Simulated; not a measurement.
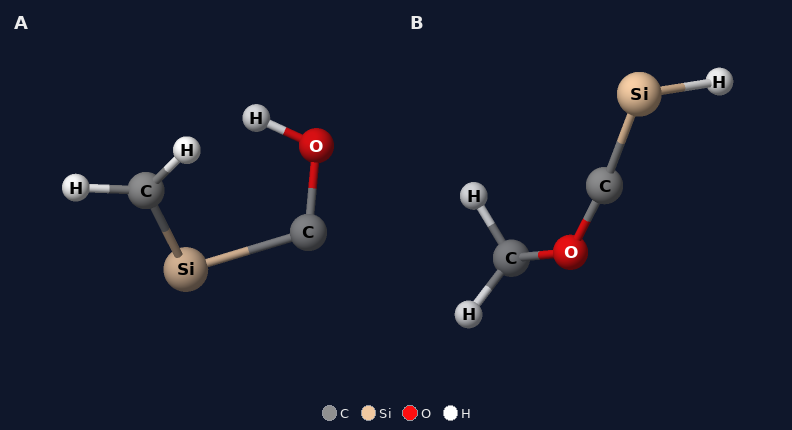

2 stationary structures of one formula. The species has charge −1 and is a spin singlet. Geometries: PBE0-D4/def2-TZVPD. Electronic energies: RHF-CCSD(T) (frozen core)/def2-TZVPPD, without zero-point energy. No frequency run is at hand to confirm each as a minimum. Each is one conformer, not always the lowest.

> Rank them by energy, lowest first.

A is lowest (C1); B lies 0.813 eV above it (C1).

Give E(B) − E(A) in eV at these levels too: r2SCAN-D4/def2-TZVPPD; PBE0-D4/def2-TZVPD; PBE-D4/def2-TZVPPD; RHF-CCSD(T) (frozen core)/def2-TZVPPD; B3LYP-D4/def2-TZVPPD; ωB97M-V/def2-TZVPPD; PBE0-D4/def2-TZVPPD.

| level | E(B) − E(A) (eV) |
| --- | --- |
| r2SCAN-D4/def2-TZVPPD | +0.483 |
| PBE0-D4/def2-TZVPD | +0.627 |
| PBE-D4/def2-TZVPPD | +0.455 |
| RHF-CCSD(T) (frozen core)/def2-TZVPPD | +0.813 |
| B3LYP-D4/def2-TZVPPD | +0.594 |
| ωB97M-V/def2-TZVPPD | +0.873 |
| PBE0-D4/def2-TZVPPD | +0.653 |

Cost: 14 timed runs behind this (inputs of 7 atoms) took 2.5 to 97 s of wall time each (median 5.5 s), on 2 threads of Arm Neoverse V2. The hosts were shared, so the times are rough. The program was a development build.
